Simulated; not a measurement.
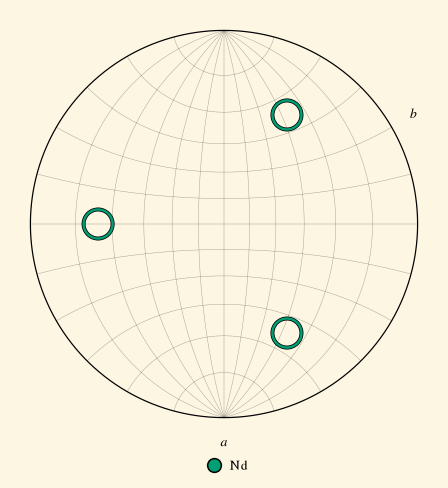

Directions from one oxygen atom at (1/3, 2/3, 0.175) to its bonded neighbours, in stereographic projection down c (filled: above the plane of the page or in it, open: below). Crystal: NdO₂, coordinates from a relaxation with the program, DFT PBEsol, scalar-relativistic, plane waves, PAW; the starting structure was generated, so it need not be a known form of this composition. All values are computed from the atomic coordinates in the standard setting (tolerance 0.002 Å).

Neighbours are counted up to 2.85 Å for Nd.

```yaml
crystal:
  lattice:
    - [3.52547, 0.00000, 0.00000]
    - [-1.76274, 3.05315, 0.00000]
    - [0.00000, 0.00000, 5.16584]
  atoms:
    - { symbol: Nd, position: [0.00000, 0.00000, 0.00000] }
    - { symbol: O, position: [0.33333, 0.66667, 0.17482] }
    - { symbol: O, position: [0.66667, 0.33333, 0.82518] }
```

### How many neighbours are there, and at what angles?

3: 3 Nd at 2.23 Å. Angles between bonds: 105° (3×).

### What is the site's symmetry in the crystal?

Point group 3m (C3v), order 6: one threefold axis, three mirror planes. In P-3m1, No. 164 this is Wyckoff position 2d.

Run time: the PBEsol cell relaxation behind this (3 atoms in its input) took 87 s of wall time on 4 threads (processor not recorded). The program was a development build.
